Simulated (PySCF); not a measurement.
**singlet [SiClF2]+ at 4 levels**

Wanted: a comparison of 4 runs (B2PLYP/STO-3G, M06-2X/STO-3G, wB97X-V/STO-3G, NEVPT2(2,2)/STO-3G) of singlet [SiClF2]+. The job is set up through a Python script.

The calculation is run with PySCF 2.14.0.

6 further runs of the same task are left out: 2 that didn't finish, 4 set aside as unsound or not needed.

### 1 The structure to begin with

The species is [SiClF2]+ (4 atoms), meant as a singlet with charge +1. SMILES of the parent species: `F[Si](F)Cl`. Geometry: relaxed at PBE0-D4/def2-TZVP. That shape belongs to the parent species and isn't relaxed for this state.

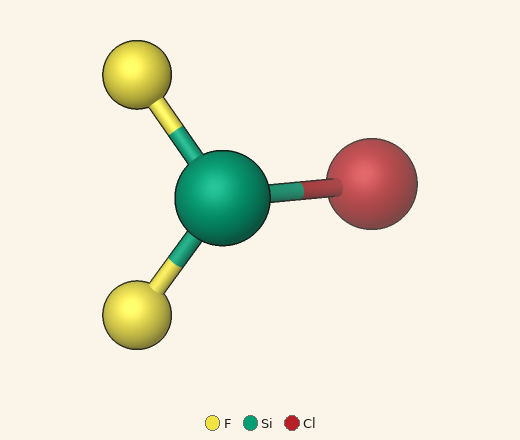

Viewed from a chosen angle; fluorine yellow, silicon teal, chlorine red.

### 2 The energy at B2PLYP/STO-3G (run 1)

calc.py

```python
from pyscf import gto, dft, mp

mol = gto.Mole()
mol.atom = [
    ('F', (1.308200, 0.129000, 0.798000)),
    ('Si', (0.221200, -0.316500, -0.265700)),
    ('F', (-0.871800, -1.157400, 0.514900)),
    ('Cl', (-0.657600, 1.344900, -1.047300)),
]
mol.max_memory = 1860
mol.verbose = 3
mol.basis = 'sto-3g'
mol.charge = 1
mol.build()

mf = dft.RKS(mol, xc='0.53*HF + 0.47*B88, 0.73*LYP')
mf.grids.level = 5
mf.conv_tol = 1e-10
mf.kernel()
if not mf.converged:
    mf = mf.newton().run(mf.mo_coeff, mf.mo_occ)

pt = mp.MP2(mf, frozen=12).run()
etot = mf.e_tot + 0.27 * pt.e_corr
print('PT2 part  %.8f' % (0.27 * pt.e_corr))
print('Final energy', etot)
```

Started as:

```
$ OMP_NUM_THREADS=1 python calc.py
```

Standard output:

```text
converged SCF energy = -937.344366887717
E(RMP2) = -937.515746021698  E_corr = -0.171379133980911
E(SCS-RMP2) = -937.515852011722  E_corr = -0.171485124004556
PT2 part  -0.04627237
Final energy -937.3906392538923
```

Run time: 4.8 s. Hardware: 1 thread of AMD EPYC 7R43 (Zen 3), shared host; peak memory 0.22 GiB.

### 3 The energy at M06-2X/STO-3G (run 2)

mol.xyz

```xyz
4
ClF2Si
F      1.308200     0.129000     0.798000
Si     0.221200    -0.316500    -0.265700
F     -0.871800    -1.157400     0.514900
Cl    -0.657600     1.344900    -1.047300
```

job.py

```python
from pyscf import gto, dft

molecule = gto.M(
    atom='mol.xyz',
    charge=1,
    verbose=3,
    spin=0,
    max_memory=1860,
    basis='sto-3g',
)

ks = dft.RKS(molecule)
ks.xc = 'm06-2x'
ks.conv_tol = 1e-10
ks.grids.level = 5
ks.kernel()
if not ks.converged:
    ks = ks.newton().run(ks.mo_coeff, ks.mo_occ)

energy = ks.e_tot
print('E(%s) = %.9f' % ('M06-2X', energy))
```

Started as:

```
$ OMP_NUM_THREADS=1 python job.py
```

Standard output:

```text
converged SCF energy = -937.921427981248
E(M06-2X) = -937.921427981
```

It took 6.6 s on 1 thread of AMD EPYC 7R43 (Zen 3), shared host; peak memory 0.23 GiB.

### 4 A single-point energy at wB97X-V/STO-3G (run 3)

calc.py

```python
from pyscf import gto, dft

molecule = gto.Mole()
molecule.atom = [
    ('F', (1.308200, 0.129000, 0.798000)),
    ('Si', (0.221200, -0.316500, -0.265700)),
    ('F', (-0.871800, -1.157400, 0.514900)),
    ('Cl', (-0.657600, 1.344900, -1.047300)),
]
molecule.verbose = 3
molecule.max_memory = 1860
molecule.basis = 'sto-3g'
molecule.charge = 1
molecule.spin = 0
molecule.build()

myscf = dft.RKS(molecule)
myscf.xc = 'wb97x-v'
myscf.nlcgrids.level = 1
myscf.conv_tol = 1e-10
myscf.grids.level = 5
myscf.kernel()
if not myscf.converged:
    myscf = myscf.newton().run(myscf.mo_coeff, myscf.mo_occ)

etot = myscf.e_tot
print('E = %.10f Eh' % etot)
```

Started as:

```
$ OMP_NUM_THREADS=1 python calc.py
```

Standard output:

```text
converged SCF energy = -937.754709150801
E = -937.7547091508 Eh
```

It took 34 s on 1 thread of AMD EPYC 7R43 (Zen 3), shared host; peak memory 0.23 GiB.

### 5 A single-point energy at NEVPT2(2,2)/STO-3G (run 4)

calc.py

```python
import numpy
from pyscf import gto, scf, mp, mcscf, mrpt

mol = gto.M(
    atom=[
    ('F', (1.308200, 0.129000, 0.798000)),
    ('Si', (0.221200, -0.316500, -0.265700)),
    ('F', (-0.871800, -1.157400, 0.514900)),
    ('Cl', (-0.657600, 1.344900, -1.047300)),
],
    verbose=3,
    charge=1,
    max_memory=1860,
    basis='sto-3g',
    spin=0,
)

myscf = scf.RHF(mol)
myscf.conv_tol = 1e-10
myscf.kernel()
if not myscf.converged:
    myscf = myscf.newton().run(myscf.mo_coeff, myscf.mo_occ)

pt = mp.MP2(scf.addons.convert_to_uhf(myscf)).run()
noons, natorbs = mcscf.addons.make_natural_orbitals(pt)
print('natural occupations', numpy.round(noons[:40], 4))
cas = mcscf.CASSCF(myscf, 2, 2)
cas.fix_spin_(ss=0.0)
cas.natorb = True
cas.kernel(natorbs)
e_pt2 = mrpt.NEVPT(cas).kernel()
energy = cas.e_tot + e_pt2
print(f'total energy: {energy:.8f} hartree')
```

Started as:

```
$ OMP_NUM_THREADS=1 python calc.py
```

Standard output:

```text
converged SCF energy = -936.044484072917
E(UMP2) = -936.152561986613  E_corr = -0.108077913695938
E(SCS-UMP2) = -936.153946370952  E_corr = -0.109462298034697
natural occupations [2.     2.     2.     2.     2.     2.     2.     2.     1.9999 1.9998
 1.9998 1.9998 1.9993 1.9992 1.9991 1.9979 1.9949 1.9947 1.9945 1.9908
 1.9865 1.9775 1.9713 1.9662 0.0589 0.0256 0.0231 0.0213]
CASSCF energy = -936.059290078307
CASCI E = -936.059290078307  E(CI) = -2.16910909284445  S^2 = 0.0000000
Sr    (-1)',   E = -0.00000000000193
Si    (+1)',   E = -0.00000000000691
Sijrs (0)  ,   E = -0.03351573499912
Sijr  (+1) ,   E = -0.01923843184862
Srsi  (-1) ,   E = -0.00643185738638
Srs   (-2) ,   E = -0.00080102687149
Sij   (+2) ,   E = -0.00419183650087
Sir   (0)' ,   E = -0.03239486295980
Nevpt2 Energy = -0.096573750575140
total energy: -936.15586383 hartree
```

Run time: 1.7 s. Hardware: 1 thread of AMD EPYC 7R43 (Zen 3), shared host; peak memory 0.11 GiB.

### 6 Overview of the runs

```tsv
run	level	frozen core orbitals	nlc grid	energy (Eh)	HOMO energy (eV)	LUMO energy (eV)	HOMO–LUMO gap (eV)	wall time
1	B2PLYP/STO-3G	12	–	-937.390639	-16.09	-8.87	7.22	4.8 s
2	M06-2X/STO-3G	–	–	-937.921428	-16.07	-9.24	6.83	6.6 s
3	wB97X-V/STO-3G	–	1	-937.754709	-17.10	-7.83	9.27	34 s
4	NEVPT2(2,2)/STO-3G	–	–	-936.155864	-18.44	-6.72	11.73	1.7 s
```

### 7 Results

| quantity | value |
| --- | --- |
| run 4: total energy | -936.15586 Eh |
| run 4: HOMO energy (Hartree–Fock orbitals) | -18.44 eV |
| run 4: LUMO energy (Hartree–Fock orbitals) | -6.72 eV |
| run 4: HOMO–LUMO gap (Hartree–Fock orbitals) | 11.73 eV |

In words: Over runs 1, 2, 3 the HOMO–LUMO gap runs from 6.83 eV (M06-2X/STO-3G) to 9.27 eV (wB97X-V/STO-3G). Totals of different functionals can't be ranked against each other. In runs 1, 2, 3, 4 the basis is minimal, so the values are rough. All runs together took 47 s, the longest 34 s.
